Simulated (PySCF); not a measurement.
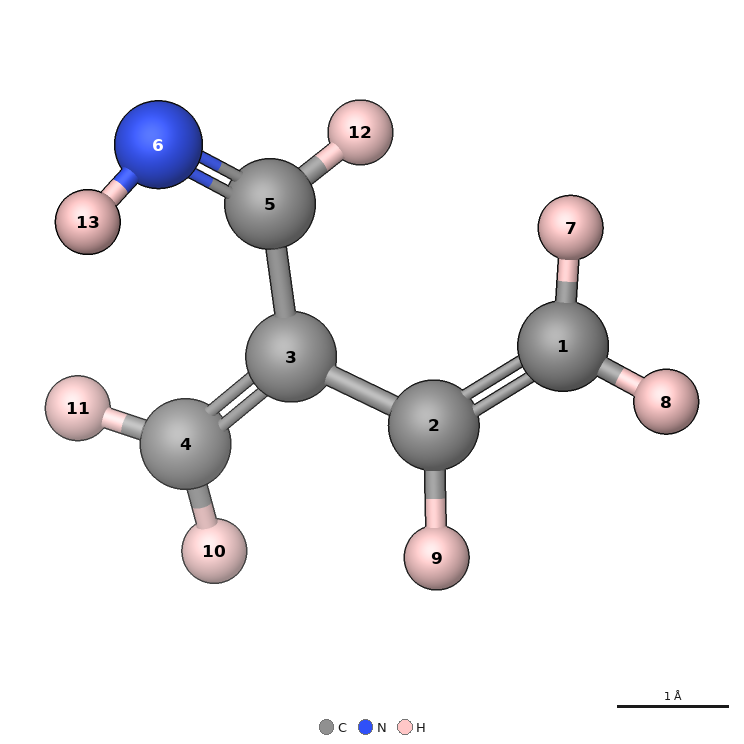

Orthographic view. Atoms fade into the background with distance from the viewer. Geometry: a distorted geometry made from a computed GFN2-xTB structure, not a minimum.

Write a MOL file (V2000) with the atoms in numerical order, bonds sorted by atom number with the orders drawn, and coordinates in the frame of the picture: x right, y up, z towards the viewer, origin at the mean position.

```
C5H7N
                    3D

 13 12  0  0  0  0  0  0  0  0999 V2000
    2.1000   -0.0500    0.5200 C   0  0  0  0  0  0  0  0  0  0  0  0
    0.9200   -0.7700    0.1400 C   0  0  0  0  0  0  0  0  0  0  0  0
   -0.3700   -0.1500   -0.2500 C   0  0  0  0  0  0  0  0  0  0  0  0
   -1.3300   -0.9400   -0.8800 C   0  0  0  0  0  0  0  0  0  0  0  0
   -0.5600    1.2300    0.1900 C   0  0  0  0  0  0  0  0  0  0  0  0
   -1.5700    1.7700    0.6900 N   0  0  0  0  0  0  0  0  0  0  0  0
    2.1600    1.0200    0.6400 H   0  0  0  0  0  0  0  0  0  0  0  0
    3.0300   -0.5600    0.6700 H   0  0  0  0  0  0  0  0  0  0  0  0
    0.9500   -1.9700   -0.0100 H   0  0  0  0  0  0  0  0  0  0  0  0
   -1.0700   -1.9100   -1.3800 H   0  0  0  0  0  0  0  0  0  0  0  0
   -2.3100   -0.6200   -1.2000 H   0  0  0  0  0  0  0  0  0  0  0  0
    0.2600    1.8800   -0.1400 H   0  0  0  0  0  0  0  0  0  0  0  0
   -2.2100    1.0700    1.0000 H   0  0  0  0  0  0  0  0  0  0  0  0
  1  2  2  0
  1  7  1  0
  1  8  1  0
  2  3  1  0
  2  9  1  0
  3  4  2  0
  3  5  1  0
  4 10  1  0
  4 11  1  0
  5  6  2  0
  5 12  1  0
  6 13  1  0
M  END
```

Run time: the PBE0/pcSseg-1 NMR shielding run behind this (13 atoms in its input) took 10 s (wall time) on one thread (processor not recorded).
